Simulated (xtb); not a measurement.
# GFN2-xTB run of AlH5O4 (SMILES [OH][Al-]([OH])([OH])[OH2+])

Aim: the adiabatic electron affinity of AlH5O4 at GFN2-xTB, from 2 runs. 

The calculation is run with xtb 6.7.1.

6 further runs of the same task are left out: 2 that didn't finish, 4 set aside as unsound or not needed.

### Step 1. The molecule

The species is AlH5O4 (10 atoms), meant as a singlet with charge 0. As SMILES, `[OH][Al-]([OH])([OH])[OH2+]`. Geometry: a rough force-field guess. This is one conformer, not always the lowest. The run starts from this shape.

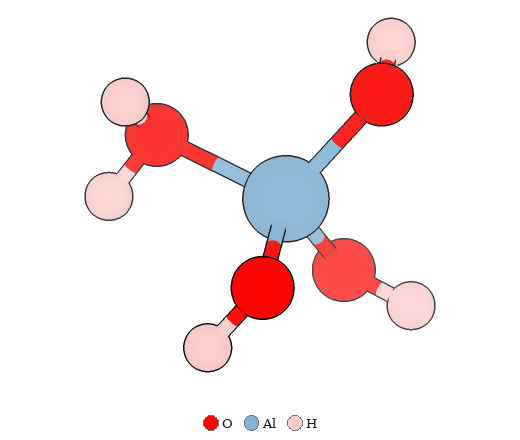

The structure, seen from a chosen angle (oxygen red, aluminium light blue, hydrogen pink).

### Step 2. An optimisation with harmonic vibrations at GFN2-xTB

The input, input.xyz:

```xyz
10

O     -1.46970     0.50710     0.93740
Al    -0.03000    -0.18530     0.14870
O      0.98570    -0.95270     1.43140
O     -0.46020    -1.44770    -1.07080
O      0.93200     1.12300    -0.72250
H     -2.03970     0.93140     0.16490
H      1.82810    -1.30730     0.95770
H     -1.01670    -2.09580    -0.54410
H      1.06200     1.84850     0.02450
H      0.29170     1.52760    -1.32420
```

Command:

```
$ xtb input.xyz --json --ohess | tee input.out
```

What it wrote, shortened:

```text
* xtb version 6.7.1
[...]
          :  # basis functions                  31          :
[...]
          :  # electrons                        32          :
[...]
          :  Hamiltonian                  GFN2-xTB          :
[...]
          :  net charge                          0          :
          :  unpaired electrons                  0          :
[...]
   *** convergence criteria satisfied after 12 iterations ***
[...]
   *** GEOMETRY OPTIMIZATION CONVERGED AFTER 36 ITERATIONS ***
[...]
   *** convergence criteria satisfied after 3 iterations ***
[...]
         ::                     SUMMARY                     ::
         :::::::::::::::::::::::::::::::::::::::::::::::::::::
         :: total energy             -20.074721827727 Eh    ::
         :: gradient norm              0.000571849506 Eh/a0 ::
         :: HOMO-LUMO gap              7.826099447912 eV    ::
         ::.................................................::
         :: SCC energy               -20.210705135237 Eh    ::
         :: -> isotropic ES            0.161883375629 Eh    ::
         :: -> anisotropic ES          0.005548689212 Eh    ::
         :: -> anisotropic XC         -0.001999804373 Eh    ::
         :: -> dispersion             -0.004043154200 Eh    ::
         :: repulsion energy           0.135983307509 Eh    ::
         :: add. restraining           0.000000000000 Eh    ::
         :: total charge               0.000000000000 e     ::
         :::::::::::::::::::::::::::::::::::::::::::::::::::::
[...]
        16        2.0000           -0.4021956             -10.9443 (HOMO)
        17                         -0.1145918              -3.1182 (LUMO)
[...]
     #   Z          covCN         q      C6AA      α(0)
     1   8          1.541    -0.527    23.574     6.550
     2  13          2.928     0.415    92.370    19.586
     3   8          1.542    -0.518    23.361     6.520
     4   8          1.542    -0.513    23.256     6.506
     5   8          2.296    -0.412    21.033     6.194
     6   1          0.808     0.289     0.755     1.364
     7   1          0.807     0.289     0.754     1.364
     8   1          0.808     0.290     0.751     1.361
     9   1          0.836     0.348     0.589     1.204
    10   1          0.809     0.339     0.613     1.229
[...]
molecular dipole:
                 x           y           z       tot (Debye)
 q only:        0.379       0.641      -0.340
   full:        0.319       0.644      -0.257       1.939
molecular quadrupole (traceless):
[...]
 projected vibrational frequencies (cm⁻¹)
eigval :       -0.00    -0.00    -0.00    -0.00     0.00     0.00
eigval :       37.84   158.71   171.29   192.62   219.55   242.21
eigval :      263.86   298.76   310.09   324.04   351.07   359.05
eigval :      398.75   450.61   467.86   663.35   840.94   884.50
eigval :     1427.16  3550.60  3574.38  3821.52  3827.73  3842.96
 reduced masses (amu)
    1:      6.23    2:      6.00    3:      9.04    4:      5.92    5:      7.44    6:      8.32
    7:      2.23    8:      1.77    9:      1.69   10:      2.84   11:      2.89   12:      1.78
[...]
          | TOTAL ENERGY              -20.074721827727 Eh   |
          | TOTAL ENTHALPY            -20.002986621927 Eh   |
          | TOTAL FREE ENERGY         -20.046901263445 Eh   |
          | GRADIENT NORM               0.000571863638 Eh/α |
[...]
```

Standard error:

```text
normal termination of xtb
```

It also wrote vibspectrum:

```text
$vibrational spectrum
#  mode     symmetry     wave number   IR intensity    selection rules
#                         cm**(-1)      (km*mol⁻¹)        IR
     1                      -0.00         0.00000          -
     2                      -0.00         0.00000          -
     3                      -0.00         0.00000          -
     4                      -0.00         0.00000          -
     5                       0.00         0.00000          -
     6                       0.00         0.00000          -
     7        a             37.84        14.63891         YES
     8        a            158.71         8.59704         YES
     9        a            171.29        38.57924         YES
    10        a            192.62        55.84452         YES
    11        a            219.55        18.24313         YES
    12        a            242.21        56.54005         YES
    13        a            263.86        82.30295         YES
    14        a            298.76        80.22572         YES
    15        a            310.09       193.16550         YES
    16        a            324.04        12.02256         YES
    17        a            351.07       156.33565         YES
    18        a            359.05        61.68005         YES
    19        a            398.75       128.21167         YES
    20        a            450.61       287.57950         YES
    21        a            467.86       450.52837         YES
    22        a            663.35        23.28882         YES
    23        a            840.94       202.95015         YES
    24        a            884.50       198.63432         YES
    25        a           1427.16       164.64557         YES
    26        a           3550.60        77.41997         YES
    27        a           3574.38        49.20315         YES
    28        a           3821.52        13.85160         YES
    29        a           3827.73        10.69144         YES
    30        a           3842.96        12.71045         YES
$end
```

Run time: 0.37 s. Hardware: 1 thread of Arm Neoverse V1, shared host.

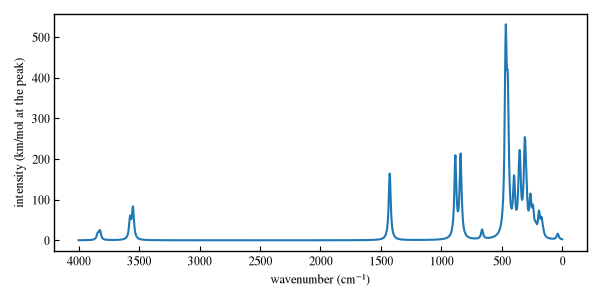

Harmonic infrared spectrum, unscaled, lines broadened by 10 cm⁻¹.

(Part 1 of 2 ends here.)
